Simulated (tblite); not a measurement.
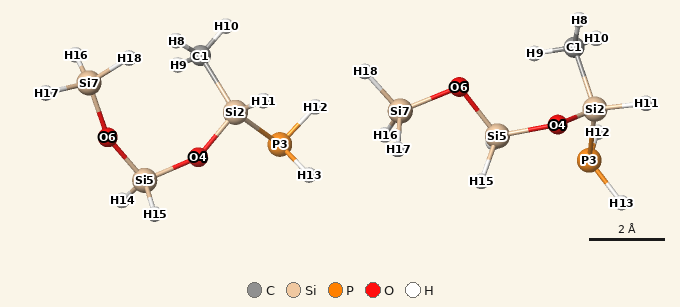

Two geometries of CH₁₁O₂PSi₃, drawn at one scale. One is the start of a relaxation, the other its converged end. Style: ball-and-stick. Shown at a tilt.

The calculation used tblite, GFN2-xTB geometry optimisation, gas phase. 

Which one is relaxed?

The left one is the relaxed one. H18 moves most after the best rigid fit: 2.87 Å. Largest moves by element: H 2.87 Å, O 1.51 Å, Si 1.27 Å, P 0.96 Å, C 0.96 Å. Some distances before and after: Si5–Si7 2.761 → 3.181 Å, Si2–Si5 2.845 → 3.157 Å, Si5–O6 1.722 → 1.615 Å, O6–Si7 1.719 → 1.618 Å. Bond angles that change, for instance: Si5–O6–Si7 106.7° → 159.4°, Si2–O4–Si5 112.9° → 153.9°, H12–P3–H13 111.8° → 92.6°. Groups turn about Si5–O6 by about 150°, O6–Si7 by about 140°, O4–Si5 by about 85°. Over 276 geometry steps the energy falls by 2.038 eV. The run took 2.9 s on 1 thread of Arm Neoverse V1 (shared host).
